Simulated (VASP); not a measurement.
# Geometry relaxation, with input and output: Sn$_{3}$GeSe$_{4}$ (part 1 of 4)

Sn$_{3}$GeSe$_{4}$ (P2₁, 16 atoms in the cell), computed with Kohn-Sham DFT of a periodic cell, PBE with D3(BJ), VASP PAW PBE potentials, recommended (VASP 6.6.1).

The structure was built on a prototype by a generator; it need not be a known phase. The run did not end well.

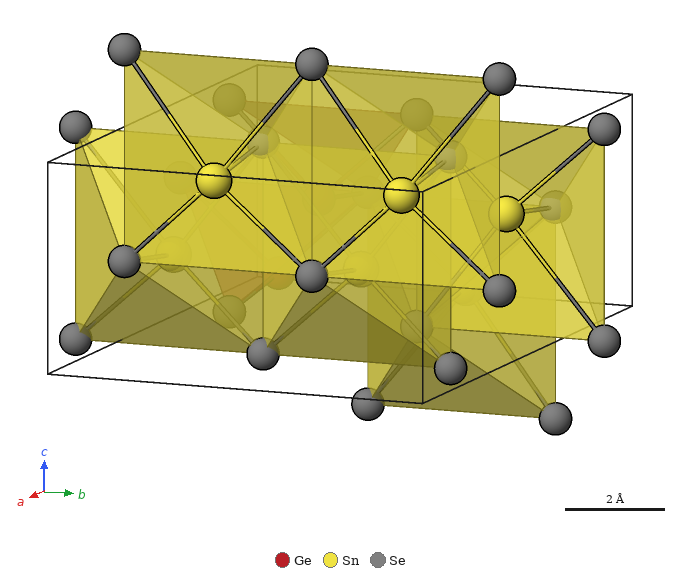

Figure 1. The input geometry (polyhedral view of the cell of the calculation, seen slightly off an axis; polyhedra are completed across the faces of the cell). An atom can appear more than once, as a periodic image.

## INCAR
```
SYSTEM = Sn3GeSe4
PREC = Accurate
ENCUT = 600
EDIFF = 1E-6
ISMEAR = 0
SIGMA = 0.03
LREAL = .FALSE.
LASPH = .TRUE.
NELM = 80
ALGO = Normal
ISIF = 3
LWAVE = .FALSE.
LCHARG = .FALSE.
GGA = PE
IVDW = 12
IBRION = 2
NSW = 90
EDIFFG = -0.01
LUSENCCL = .FALSE.
```

## KPOINTS
```
regular mesh
0
G
  4 4 8
  0 0 0
```

## POSCAR
```
Sn3GeSe4
1.0
   11.2651470900      0.0000000000      0.0000000000
    0.0000000000      8.2663688800      0.0000000000
    0.0000000000      0.0000000000      4.3995233000
Ge Sn Se
2 6 8
Direct
    0.1230000000      0.1250000000      0.0910000000
    0.3770000000      0.3750000000      0.5910000000
    0.1230000000      0.6250000000      0.0910000000
    0.3770000000      0.8750000000      0.5910000000
    0.6230000000      0.1250000000      0.4090000000
    0.6230000000      0.6250000000      0.4090000000
    0.8770000000      0.3750000000      0.9090000000
    0.8770000000      0.8750000000      0.9090000000
    0.3570000000      0.1250000000      0.0160000000
    0.3570000000      0.6250000000      0.0160000000
    0.1430000000      0.3750000000      0.5160000000
    0.1430000000      0.8750000000      0.5160000000
    0.8570000000      0.1250000000      0.4840000000
    0.8570000000      0.6250000000      0.4840000000
    0.6430000000      0.3750000000      0.9840000000
    0.6430000000      0.8750000000      0.9840000000
```

Launched with:
```bash
cat potpaw_PBE.64/Ge_d/POTCAR potpaw_PBE.64/Sn_d/POTCAR potpaw_PBE.64/Se/POTCAR > POTCAR
mpirun -np 1 vasp_std > vasp.out
```

## OSZICAR
```
N       E                     dE             d eps       ncg     rms          rms(c)
DAV:   1     0.220141688692E+04    0.22014E+04   -0.75338E+04 11840   0.280E+03
DAV:   2     0.475643048680E+03   -0.17258E+04   -0.16512E+04  9600   0.929E+02
DAV:   3    -0.479704579982E+01   -0.48044E+03   -0.45625E+03 10344   0.281E+02
DAV:   4    -0.641621194310E+02   -0.59365E+02   -0.57461E+02 11448   0.990E+01
DAV:   5    -0.668199559685E+02   -0.26578E+01   -0.26287E+01 10928   0.219E+01    0.951E+00
DAV:   6    -0.656370581160E+02    0.11829E+01   -0.27904E+00 13568   0.654E+00    0.576E+00
DAV:   7    -0.656304103449E+02    0.66478E-02   -0.13486E+00 12792   0.324E+00    0.194E+00
DAV:   8    -0.656169370830E+02    0.13473E-01   -0.19012E-01 12320   0.225E+00    0.495E-01
DAV:   9    -0.656167626633E+02    0.17442E-03   -0.25771E-02 12224   0.871E-01    0.177E-01
DAV:  10    -0.656170512792E+02   -0.28862E-03   -0.23910E-03 12824   0.275E-01    0.877E-02
DAV:  11    -0.656171668108E+02   -0.11553E-03   -0.42689E-04 12864   0.861E-02    0.265E-02
DAV:  12    -0.656171642115E+02    0.25992E-05   -0.54887E-05 11504   0.398E-02    0.936E-03
DAV:  13    -0.656171666176E+02   -0.24061E-05   -0.88956E-06  9560   0.177E-02    0.330E-03
DAV:  14    -0.656171662439E+02    0.37371E-06   -0.13390E-06  6160   0.701E-03
   1 F= -.71489159E+02 E0= -.71489159E+02  d E =-.714892E+02
       N       E                     dE             d eps       ncg     rms          rms(c)
DAV:   1    -0.662053968736E+02   -0.58823E+00   -0.56959E+01 12216   0.281E+01    0.390E+00
DAV:   2    -0.660741963159E+02    0.13120E+00   -0.22642E+00 11664   0.798E+00    0.209E+00
DAV:   3    -0.659354960192E+02    0.13870E+00   -0.21121E-01 12720   0.211E+00    0.866E-01
DAV:   4    -0.659161359655E+02    0.19360E-01   -0.73303E-02 11984   0.116E+00    0.217E-01
DAV:   5    -0.659164112199E+02   -0.27525E-03   -0.10602E-02 10952   0.550E-01    0.121E-01
DAV:   6    -0.659164684299E+02   -0.57210E-04   -0.86131E-04 11888   0.167E-01    0.581E-02
DAV:   7    -0.659164757541E+02   -0.73242E-05   -0.15969E-04 11592   0.102E-01    0.187E-02
DAV:   8    -0.659164795912E+02   -0.38370E-05   -0.31845E-05 12696   0.353E-02    0.835E-03
DAV:   9    -0.659164803122E+02   -0.72102E-06   -0.39782E-06  8160   0.110E-02
   2 F= -.71738603E+02 E0= -.71738603E+02  d E =-.249444E+00
       N       E                     dE             d eps       ncg     rms          rms(c)
DAV:   1    -0.659884196997E+02   -0.71940E-01   -0.80608E+00 11096   0.100E+01    0.149E+00
DAV:   2    -0.659779757574E+02    0.10444E-01   -0.39442E-01 12424   0.340E+00    0.796E-01
DAV:   3    -0.659587777563E+02    0.19198E-01   -0.31352E-02 12552   0.848E-01    0.355E-01
DAV:   4    -0.659553391171E+02    0.34386E-02   -0.10757E-02 12504   0.522E-01    0.780E-02
DAV:   5    -0.659555027761E+02   -0.16366E-03   -0.26977E-03 10904   0.304E-01    0.478E-02
DAV:   6    -0.659555085864E+02   -0.58102E-05   -0.15192E-04 13120   0.850E-02    0.263E-02
DAV:   7    -0.659555088492E+02   -0.26287E-06   -0.30050E-05 11896   0.337E-02    0.773E-03
DAV:   8    -0.659555091235E+02   -0.27428E-06   -0.31570E-06  7648   0.138E-02
   3 F= -.71758063E+02 E0= -.71758063E+02  d E =-.268904E+00
       N       E                     dE             d eps       ncg     rms          rms(c)
DAV:   1    -0.662803377145E+02   -0.32483E+00   -0.28350E+01 12448   0.236E+01    0.364E+00
DAV:   2    -0.660564789663E+02    0.22386E+00   -0.13470E+00 12264   0.674E+00    0.172E+00
DAV:   3    -0.659733171356E+02    0.83162E-01   -0.25652E-01 12992   0.319E+00    0.465E-01
DAV:   4    -0.659702193282E+02    0.30978E-02   -0.27667E-02 11016   0.947E-01    0.229E-01
DAV:   5    -0.659691543468E+02    0.10650E-02   -0.30717E-03 11768   0.252E-01    0.880E-02
DAV:   6    -0.659691549274E+02   -0.58067E-06   -0.62963E-04 12008   0.169E-01    0.436E-02
DAV:   7    -0.659691635773E+02   -0.86498E-05   -0.50284E-05 12960   0.393E-02    0.115E-02
DAV:   8    -0.659691604228E+02    0.31545E-05   -0.82552E-06 12224   0.194E-02    0.385E-03
DAV:   9    -0.659691592035E+02    0.12193E-05   -0.17586E-06  6776   0.737E-03    0.167E-03
DAV:  10    -0.659691591884E+02    0.15037E-07   -0.23343E-07  5936   0.411E-03
   4 F= -.71837118E+02 E0= -.71837118E+02  d E =-.790552E-01
       N       E                     dE             d eps       ncg     rms          rms(c)
DAV:   1    -0.659683078327E+02    0.85137E-03   -0.41437E-01 13064   0.298E+00    0.431E-01
DAV:   2    -0.659649037961E+02    0.34040E-02   -0.17338E-02 12224   0.802E-01    0.205E-01
DAV:   3    -0.659637336179E+02    0.11702E-02   -0.35635E-03 13008   0.357E-01    0.542E-02
DAV:   4    -0.659637013895E+02    0.32228E-04   -0.34694E-04 10888   0.103E-01    0.264E-02
DAV:   5    -0.659636933191E+02    0.80704E-05   -0.46136E-05 11920   0.298E-02    0.982E-03
DAV:   6    -0.659636946361E+02   -0.13170E-05   -0.89711E-06 10776   0.209E-02    0.507E-03
DAV:   7    -0.659636957425E+02   -0.11065E-05   -0.65609E-07  5952   0.452E-03    0.121E-03
DAV:   8    -0.659636955155E+02    0.22701E-06   -0.20621E-07  5848   0.315E-03
   5 F= -.71838077E+02 E0= -.71838077E+02  d E =-.800140E-01
       N       E                     dE             d eps       ncg     rms          rms(c)
DAV:   1    -0.662148420457E+02   -0.25115E+00   -0.97681E+00 13208   0.160E+01    0.253E+00
DAV:   2    -0.660911594331E+02    0.12368E+00   -0.48699E-01 12280   0.456E+00    0.128E+00
DAV:   3    -0.660374885952E+02    0.53671E-01   -0.11816E-01 12568   0.221E+00    0.341E-01
DAV:   4    -0.660361991821E+02    0.12894E-02   -0.24423E-02 10528   0.928E-01    0.147E-01
DAV:   5    -0.660359501759E+02    0.24901E-03   -0.23598E-03 11424   0.232E-01    0.686E-02
DAV:   6    -0.660359369488E+02    0.13227E-04   -0.24022E-04 10664   0.722E-02    0.258E-02
DAV:   7    -0.660359391192E+02   -0.21704E-05   -0.35517E-05 11920   0.352E-02    0.696E-03
DAV:   8    -0.660359397954E+02   -0.67627E-06   -0.22075E-06  6480   0.996E-03
   6 F= -.71858731E+02 E0= -.71858731E+02  d E =-.206544E-01
       N       E                     dE             d eps       ncg     rms          rms(c)
DAV:   1    -0.660347699313E+02    0.11692E-02   -0.59002E-03 13408   0.378E-01    0.628E-02
DAV:   2    -0.660346896702E+02    0.80261E-04   -0.27795E-04 12352   0.117E-01    0.319E-02
DAV:   3    -0.660346581408E+02    0.31529E-04   -0.81092E-05 12608   0.571E-02    0.827E-03
DAV:   4    -0.660346598587E+02   -0.17179E-05   -0.14878E-05 10512   0.216E-02    0.370E-03
DAV:   5    -0.660346606560E+02   -0.79729E-06   -0.70391E-07  5840   0.441E-03
   7 F= -.71858745E+02 E0= -.71858745E+02  d E =-.206685E-01
       N       E                     dE             d eps       ncg     rms          rms(c)
DAV:   1    -0.660387039868E+02   -0.40441E-02   -0.83995E-01 10528   0.281E+00    0.240E-01
DAV:   2    -0.660411844333E+02   -0.24804E-02   -0.29957E-02 13040   0.694E-01    0.980E-02
DAV:   3    -0.660410509492E+02    0.13348E-03   -0.59813E-04 12832   0.112E-01    0.678E-02
DAV:   4    -0.660409600593E+02    0.90890E-04   -0.16903E-04 10944   0.770E-02    0.167E-02
DAV:   5    -0.660409630731E+02   -0.30138E-05   -0.82707E-05 10848   0.428E-02    0.943E-03
DAV:   6    -0.660409627510E+02    0.32212E-06   -0.53210E-06  9696   0.134E-02
   8 F= -.71863904E+02 E0= -.71863904E+02  d E =-.515882E-02
       N       E                     dE             d eps       ncg     rms          rms(c)
DAV:   1    -0.660349755731E+02    0.59875E-02   -0.49613E+00 10536   0.688E+00    0.588E-01
DAV:   2    -0.660499084617E+02   -0.14933E-01   -0.18000E-01 12824   0.167E+00    0.238E-01
DAV:   3    -0.660491795743E+02    0.72889E-03   -0.40229E-03 12376   0.289E-01    0.164E-01
DAV:   4    -0.660486520700E+02    0.52750E-03   -0.95847E-04 11528   0.180E-01    0.413E-02
DAV:   5    -0.660486717249E+02   -0.19655E-04   -0.46843E-04 10832   0.101E-01    0.227E-02
DAV:   6    -0.660486713555E+02    0.36943E-06   -0.32723E-05 11856   0.311E-02    0.165E-02
DAV:   7    -0.660486696647E+02    0.16907E-05   -0.39449E-06  9240   0.152E-02    0.614E-03
DAV:   8    -0.660486694356E+02    0.22918E-06   -0.13846E-06  6392   0.797E-03
   9 F= -.71869184E+02 E0= -.71869184E+02  d E =-.104384E-01
       N       E                     dE             d eps       ncg     rms          rms(c)
DAV:   1    -0.660443685918E+02    0.43011E-02   -0.68178E-01 12448   0.299E+00    0.348E-01
DAV:   2    -0.660441030640E+02    0.26553E-03   -0.23682E-02 12936   0.808E-01    0.172E-01
DAV:   3    -0.660434638062E+02    0.63926E-03   -0.21780E-03 13368   0.271E-01    0.711E-02
DAV:   4    -0.660433940687E+02    0.69737E-04   -0.29736E-04 10952   0.988E-02    0.252E-02
DAV:   5    -0.660433946751E+02   -0.60637E-06   -0.58315E-05 11160   0.479E-02    0.881E-03
DAV:   6    -0.660433966084E+02   -0.19333E-05   -0.92388E-06  9432   0.242E-02    0.413E-03
DAV:   7    -0.660433971626E+02   -0.55418E-06   -0.17240E-06  6928   0.873E-03
  10 F= -.71870892E+02 E0= -.71870892E+02  d E =-.170838E-02
       N       E                     dE             d eps       ncg     rms          rms(c)
DAV:   1    -0.660370768938E+02    0.63197E-02   -0.10441E+00 12416   0.370E+00    0.431E-01
DAV:   2    -0.660366603982E+02    0.41650E-03   -0.36245E-02 12936   0.995E-01    0.213E-01
DAV:   3    -0.660356749458E+02    0.98545E-03   -0.33115E-03 13344   0.335E-01    0.881E-02
DAV:   4    -0.660355652947E+02    0.10965E-03   -0.46850E-04 10608   0.124E-01    0.310E-02
DAV:   5    -0.660355646381E+02    0.65664E-06   -0.90677E-05 11160   0.615E-02    0.109E-02
DAV:   6    -0.660355671474E+02   -0.25094E-05   -0.14618E-05 10448   0.309E-02    0.524E-03
DAV:   7    -0.660355678649E+02   -0.71748E-06   -0.27017E-06  7176   0.111E-02
  11 F= -.71871705E+02 E0= -.71871705E+02  d E =-.252076E-02
       N       E                     dE             d eps       ncg     rms          rms(c)
DAV:   1    -0.660430301992E+02   -0.74631E-02   -0.28235E-01 14032   0.206E+00    0.258E-01
DAV:   2    -0.660419727182E+02    0.10575E-02   -0.67085E-03 12728   0.509E-01    0.125E-01
DAV:   3    -0.660415601743E+02    0.41254E-03   -0.12578E-03 12888   0.214E-01    0.349E-02
DAV:   4    -0.660415343239E+02    0.25850E-04   -0.14265E-04 10568   0.744E-02    0.167E-02
DAV:   5    -0.660415242315E+02    0.10092E-04   -0.17506E-05 12240   0.243E-02    0.594E-03
DAV:   6    -0.660415237662E+02    0.46533E-06   -0.37516E-06  8464   0.164E-02
  12 F= -.71872667E+02 E0= -.71872667E+02  d E =-.962756E-03
       N       E                     dE             d eps       ncg     rms          rms(c)
DAV:   1    -0.660478487394E+02   -0.63245E-02   -0.23476E-01 14032   0.188E+00    0.235E-01
DAV:   2    -0.660469677961E+02    0.88094E-03   -0.55859E-03 12712   0.465E-01    0.114E-01
DAV:   3    -0.660466244799E+02    0.34332E-03   -0.10507E-03 12888   0.196E-01    0.319E-02
DAV:   4    -0.660466023808E+02    0.22099E-04   -0.11892E-04 10584   0.681E-02    0.153E-02
DAV:   5    -0.660465935811E+02    0.87997E-05   -0.14539E-05 12176   0.224E-02    0.543E-03
DAV:   6    -0.660465931436E+02    0.43753E-06   -0.31185E-06  8296   0.151E-02
  13 F= -.71873148E+02 E0= -.71873148E+02  d E =-.144302E-02
       N       E                     dE             d eps       ncg     rms          rms(c)
DAV:   1    -0.660606857882E+02   -0.14092E-01   -0.94190E-01 14008   0.378E+00    0.469E-01
DAV:   2    -0.660571643398E+02    0.35214E-02   -0.22438E-02 12944   0.928E-01    0.227E-01
DAV:   3    -0.660557927644E+02    0.13716E-02   -0.39718E-03 12888   0.386E-01    0.638E-02
DAV:   4    -0.660557204278E+02    0.72337E-04   -0.47853E-04 10672   0.136E-01    0.296E-02
DAV:   5    -0.660556961845E+02    0.24243E-04   -0.56429E-05 13024   0.428E-02    0.109E-02
DAV:   6    -0.660556951013E+02    0.10833E-05   -0.11588E-05 10648   0.283E-02    0.545E-03
DAV:   7    -0.660556944640E+02    0.63727E-06   -0.17278E-06  6792   0.827E-03
  14 F= -.71872970E+02 E0= -.71872970E+02  d E =-.126513E-02
       N       E                     dE             d eps       ncg     rms          rms(c)
DAV:   1    -0.660518451773E+02    0.38499E-02   -0.34068E-01 13544   0.224E+00    0.290E-01
DAV:   2    -0.660508376460E+02    0.10075E-02   -0.10856E-02 12920   0.587E-01    0.140E-01
DAV:   3    -0.660503484704E+02    0.48918E-03   -0.15558E-03 13104   0.235E-01    0.437E-02
DAV:   4    -0.660503307778E+02    0.17693E-04   -0.16683E-04 10504   0.737E-02    0.194E-02
DAV:   5    -0.660503311892E+02   -0.41137E-06   -0.22122E-05 12648   0.264E-02    0.681E-03
DAV:   6    -0.660503320455E+02   -0.85633E-06   -0.41681E-06  8408   0.177E-02
  15 F= -.71873262E+02 E0= -.71873262E+02  d E =-.155713E-02
       N       E                     dE             d eps       ncg     rms          rms(c)
DAV:   1    -0.660493223826E+02    0.10088E-02   -0.11043E-01 10432   0.102E+00    0.862E-02
DAV:   2    -0.660496908141E+02   -0.36843E-03   -0.41390E-03 13144   0.285E-01    0.401E-02
DAV:   3    -0.660496697479E+02    0.21066E-04   -0.68734E-05 12440   0.476E-02    0.278E-02
DAV:   4    -0.660496571780E+02    0.12570E-04   -0.33367E-05 12528   0.389E-02    0.721E-03
DAV:   5    -0.660496583919E+02   -0.12140E-05   -0.80817E-06 10248   0.199E-02    0.328E-03
DAV:   6    -0.660496587892E+02   -0.39725E-06   -0.95080E-07  6096   0.599E-03
```

## Parts of OUTCAR
```
SYSTEM = Sn3GeSe4
   PREC = Accurate
   ENCUT = 600
   EDIFF = 1E-6
   ISMEAR = 0
   LREAL = .FALSE.
   LASPH = .TRUE.
   NELM = 80
   ISIF = 3
   GGA = PE
   IVDW = 12
   IBRION = 2
   NSW = 90
   EDIFFG = -0.01
 IVDW          = 12
 VDW_S6        =  1.00000000  s6, scaling of the dipole-dipole dispersion
 VDW_S8        =  0.78750002  s8, scaling of the dipole-quadrupole dispersion
 VDW_A1        =  0.42890000  a1, scaling of the critical radii
 VDW_A2        =  4.44070005  a2, offset of the critical radii
 VDW_RADIUS    = 50.20216178  two-body interaction cutoff (in Angstroms)
 VDW_CNRADIUS  = 21.16708996  CN, coordination number cutoff (in Angstroms)

 ion  position               nearest neighbor table
   1  0.123  0.125  0.091-   9 2.66  11 2.80  12 2.80
   2  0.377  0.375  0.591-  11 2.66  10 2.80   9 2.80
   3  0.123  0.625  0.091-  10 2.66  11 2.80  12 2.80  11 3.27  12 3.27   8 3.55   7 3.55
   4  0.377  0.875  0.591-  12 2.66  10 2.80   9 2.80   9 3.27  10 3.27   6 3.55   5 3.55
   5  0.623  0.125  0.409-  13 2.66  15 2.80  16 2.80  16 3.27  15 3.27   4 3.55
   6  0.623  0.625  0.409-  14 2.66  15 2.80  16 2.80  16 3.27  15 3.27   4 3.55
   7  0.877  0.375  0.909-  15 2.66  14 2.80  13 2.80  14 3.27  13 3.27   3 3.55
   8  0.877  0.875  0.909-  16 2.66  14 2.80  13 2.80  14 3.27  13 3.27   3 3.55
   9  0.357  0.125  0.016-   1 2.66   2 2.80   4 2.80   4 3.27
  10  0.357  0.625  0.016-   3 2.66   2 2.80   4 2.80   4 3.27
  11  0.143  0.375  0.516-   2 2.66   1 2.80   3 2.80   3 3.27
  12  0.143  0.875  0.516-   4 2.66   3 2.80   1 2.80   3 3.27
  13  0.857  0.125  0.484-   5 2.66   7 2.80   8 2.80   7 3.27   8 3.27
  14  0.857  0.625  0.484-   6 2.66   7 2.80   8 2.80   7 3.27   8 3.27
  15  0.643  0.375  0.984-   7 2.66   6 2.80   5 2.80   5 3.27   6 3.27
  16  0.643  0.875  0.984-   8 2.66   6 2.80   5 2.80   5 3.27   6 3.27

  LATTYP: Found a simple orthorhombic cell.
 ALAT       =     4.3995233000
 B/A-ratio  =     1.8789237643
 C/A-ratio  =     2.5605381133

  Lattice vectors:

 A1 = (   0.0000000000,   0.0000000000,  -4.3995233000)
 A2 = (   0.0000000000,   8.2663688800,   0.0000000000)
 A3 = (  11.2651470900,   0.0000000000,   0.0000000000)

Analysis of symmetry for initial positions (statically):
=====================================================================
 Subroutine PRICEL returns:
 Original cell was already a primitive cell.

 Routine SETGRP: Setting up the symmetry group for a
 simple orthorhombic supercell.

 Subroutine GETGRP returns: Found  2 space group operations
 (whereof  1 operations were pure point group operations)
 out of a pool of  8 trial point group operations.

The static configuration has the point symmetry C_1 .
 The point group associated with its full space group is C_2 .

Analysis of symmetry for dynamics (positions and initial velocities):
=====================================================================
 Subroutine PRICEL returns:
 Original cell was already a primitive cell.

 Routine SETGRP: Setting up the symmetry group for a
 simple orthorhombic supercell.

 Subroutine GETGRP returns: Found  2 space group operations
 (whereof  1 operations were pure point group operations)
 out of a pool of  8 trial point group operations.

The dynamic configuration has the point symmetry C_1 .
 The point group associated with its full space group is C_2 .

 Subroutine INISYM returns: Found  2 space group operations
 (whereof  1 operations are pure point group operations),
 and found     1 'primitive' translations

----------------------------------------------------------------------------------------

                                     Primitive cell

  volume of cell :     409.6918

  direct lattice vectors                    reciprocal lattice vectors
    11.265147090  0.000000000  0.000000000     0.088769369  0.000000000  0.000000000
     0.000000000  8.266368880  0.000000000     0.000000000  0.120972100  0.000000000
     0.000000000  0.000000000  4.399523300     0.000000000  0.000000000  0.227297353

  length of vectors
    11.265147090  8.266368880  4.399523300     0.088769369  0.120972100  0.227297353

  position of ions in fractional coordinates (direct lattice)
     0.123000000  0.125000000  0.091000000
     0.377000000  0.375000000  0.591000000
     0.123000000  0.625000000  0.091000000
     0.377000000  0.875000000  0.591000000
     0.623000000  0.125000000  0.409000000
     0.623000000  0.625000000  0.409000000
     0.877000000  0.375000000  0.909000000
     0.877000000  0.875000000  0.909000000
     0.357000000  0.125000000  0.016000000
     0.357000000  0.625000000  0.016000000
     0.143000000  0.375000000  0.516000000
     0.143000000  0.875000000  0.516000000
     0.857000000  0.125000000  0.484000000
     0.857000000  0.625000000  0.484000000
     0.643000000  0.375000000  0.984000000
     0.643000000  0.875000000  0.984000000

  ion indices of the primitive-cell ions
   primitive index   ion index
                 1           1
                 2           2
                 3           3
                 4           4
                 5           5
                 6           6
                 7           7
                 8           8
                 9           9
                10          10
                11          11
                12          12
                13          13
                14          14
                15          15
                16          16

----------------------------------------------------------------------------------------

 KPOINTS: regular mesh

Automatic generation of k-mesh.
 Grid dimensions read from file:
 generate k-points for:    4    4    8

 Generating k-lattice:
```

The PBE+D3(BJ) cell relaxation behind this (16 atoms in its input) was stopped at its time limit after 2.5 h of wall time on one NVIDIA H100 GPU, with one MPI rank of AMD EPYC 7R13 (Zen 3). The host and GPU were shared with other jobs, which can slow a run.
